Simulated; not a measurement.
H6N2OSi···H2

Input file:

```
crystal:
  periodic: [false, false, false]
  atoms:
    - { symbol: Si, position_ang: [0.0, 0.0, 0.0] }
    - { symbol: H, position_ang: [0.0, 0.0, 1.81] }
    - { symbol: "N", position_ang: [1.7163, 0.0, -0.6061] }
    - { symbol: H, position_ang: [2.2145, -0.918, -0.7868] }
    - { symbol: H, position_ang: [2.2175, 0.918, -0.7783] }
    - { symbol: "N", position_ang: [-0.8572, 1.4851, -0.6061] }
    - { symbol: H, position_ang: [-1.8773, 1.43, -0.8888] }
    - { symbol: H, position_ang: [-0.3367, 2.4058, -0.6766] }
    - { symbol: H, position_ang: [-0.6877, -1.1914, -0.4862] }
    - { symbol: O, position_ang: [-1.879, 0.0, 0.6243] }
    - { symbol: H, position_ang: [-2.4241, -0.6297, 0.053] }
    - { symbol: H, position_ang: [-0.9605, 0.0, 1.7351] }
basis:
  gaussian: { orbitals: cc-pVDZ }
hamiltonian:
  xc: revpbe
  dispersion: d4
relax:
  f_tol: 0.15
  max_steps: 25
  restrain:
    - { distance: [0, 9], at: 1.68, k: 30.0 }
    - { distance: [11, 1], at: 0.66, k: 30.0 }
    - { distance: [0, 1], at: 2.66, k: 30.0 }
    - { distance: [11, 9], at: 2.21, k: 30.0 }
output:
  orbitals: {}
```

Run with:

```sh
dft run input.yaml --threads 2 --pin off --max-ram 3072MiB --backend cpu --events-out ev --progress --plain --runs-dir out
```

The fields are those of the run's last geometry, not of the input's.

Not at a stationary point (largest force 1.8 eV/Å).

These are results of an electronic-structure code, RKS revPBE-D4/cc-pVDZ, not measurements.

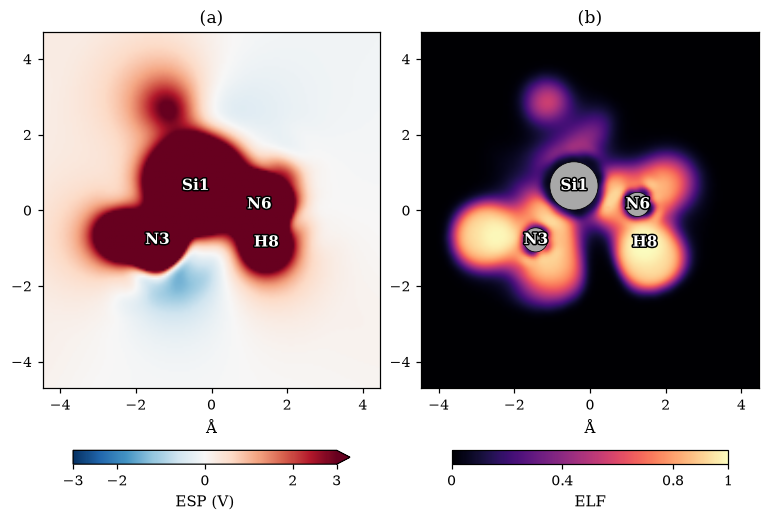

Figure 1. (a) electrostatic potential; (b) ELF on the plane of atoms Si1, N6 and H8. Grey discs cover the atomic cores in the ELF map.

**What do the fields say about this system?**

Atoms in the plane: Si, N and H.
Si–N (1.75 Å): the ELF peaks at about 0.90 between the atoms (a polar covalent bond).
N–H (1.02 Å): the ELF climbs to about 1 towards the hydrogen, as it does in any bond to H: a covalent bond by its length.
The ELF also peaks beside N3, away from the bonds: lone-pair regions.
Outside the dense part of the complex the potential is most negative (−1.4 V) near N3.

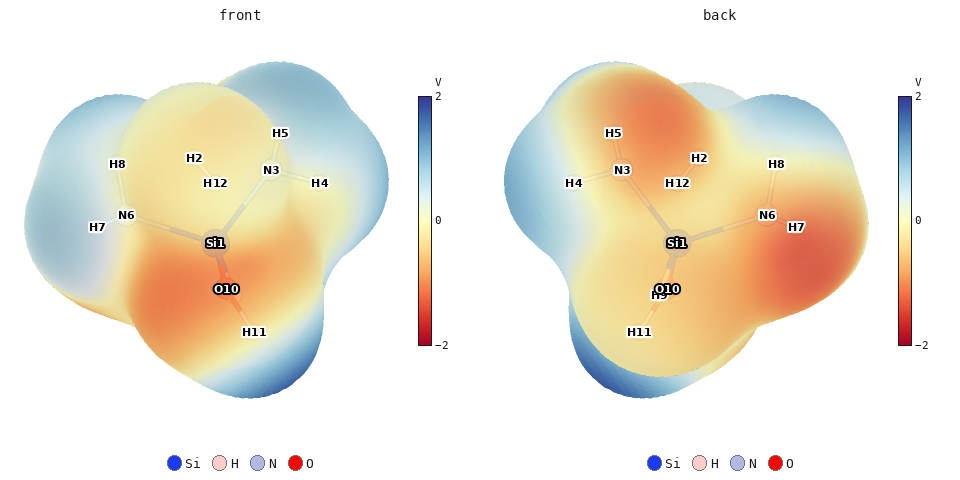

Figure 2. The molecular electrostatic potential painted on the density surface at 0.001 e/bohr³, seen from the front and from behind; red is negative and blue positive.

**Which sites attract a positive test charge, and which a negative one?**

A positive charge is drawn to the negative regions and a negative charge to the positive ones. The most negative region (about −1.3 V, or −30 kcal/mol for a unit charge) lies over N6, the most positive (about +1.7 V, or +39 kcal/mol for a unit charge) over H11. N6 is the likeliest acceptor of a hydrogen bond.

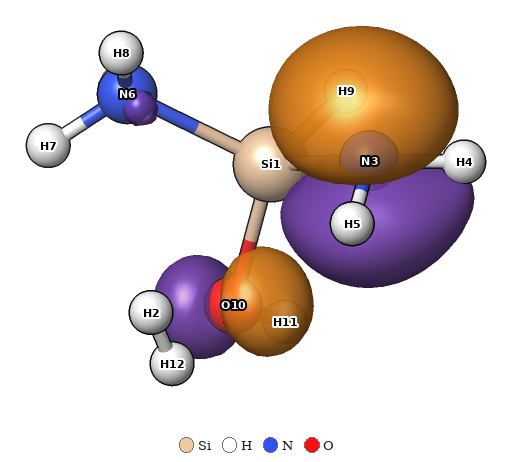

Figure 3. The HOMO−1 at ±0.15 Å⁻³ᐟ² (orange and purple are the two phases), seen from one side.

**What is the character of this orbital?**

Its weight (Hirshfeld) is mainly on N3 (about 65 %) and O10 (about 10 %). Its energy is −5.70 eV.

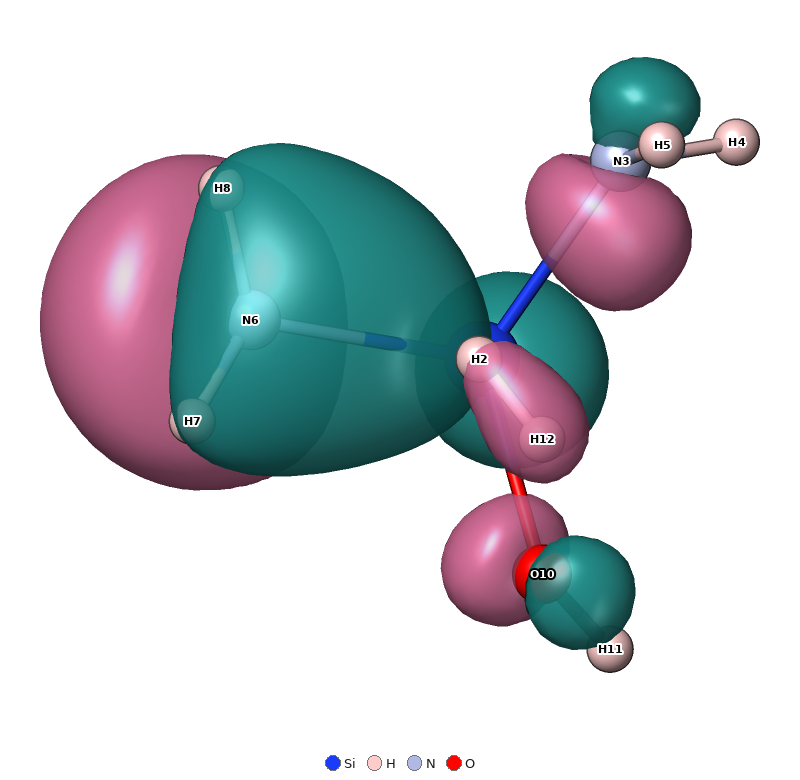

Figure 4. The HOMO at ±0.1 Å⁻³ᐟ² (teal and pink are the two phases), seen at a tilt.

**Where does this orbital lie, and at what energy?**

Its weight (Hirshfeld) is mainly on N6 (about 65 %); largely a lone pair of N6. Its energy is −5.47 eV.

Run time: the revPBE-D4/cc-pVDZ relaxation behind this (12 atoms in its input) took 17 s of wall time on 2 threads of AMD EPYC 9R45 (Zen 5), with a peak memory of 0.16 GiB. The host was shared with other jobs. The program was a development build.
